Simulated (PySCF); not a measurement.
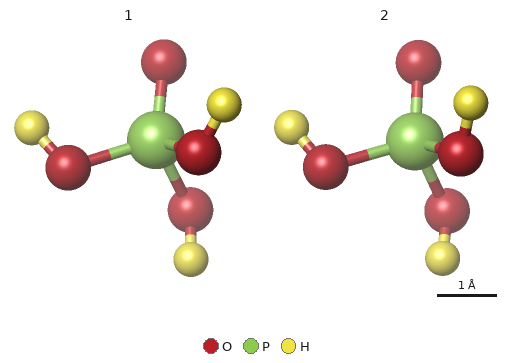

Two geometries of PH₃O₄, drawn at one scale. One is the start of a relaxation, the other its converged end. Style: ball-and-stick. Shown at a tilt.

Theory: PBE0-D3(BJ)/def2-SVP geometry optimisation, gas phase (PySCF). 

Which one is relaxed?

Structure 1 is the relaxed one. The start comes from GFN2-xTB. Its atoms were then displaced at random by about 0.01 Å. Over 4 geometry steps the energy falls by 6.26 kJ/mol. The largest move after the best rigid fit is that of an H atom, 0.18 Å. By element the largest moves are H 0.18 Å, O 0.13 Å, P 0.06 Å. Among the contacts that change: H–O 0.937 → 0.965 Å, O–P 1.579 → 1.600 Å, O–P 1.632 → 1.611 Å, H–O 0.970 → 0.966 Å. Among the angles between lasting bonds that change: P–O–H 109.7° → 113.5°, O–P–O 112.1° → 115.6°, O–P–O 116.9° → 114.9°.

Time and hardware: the PBE0-D3(BJ)/def2-SVP geometry optimisation behind this (8 atoms in its input) needed 9.4 s on one thread of AMD EPYC 9R14, with a peak memory of 0.39 GiB. The host was shared with other jobs, which can slow a run.
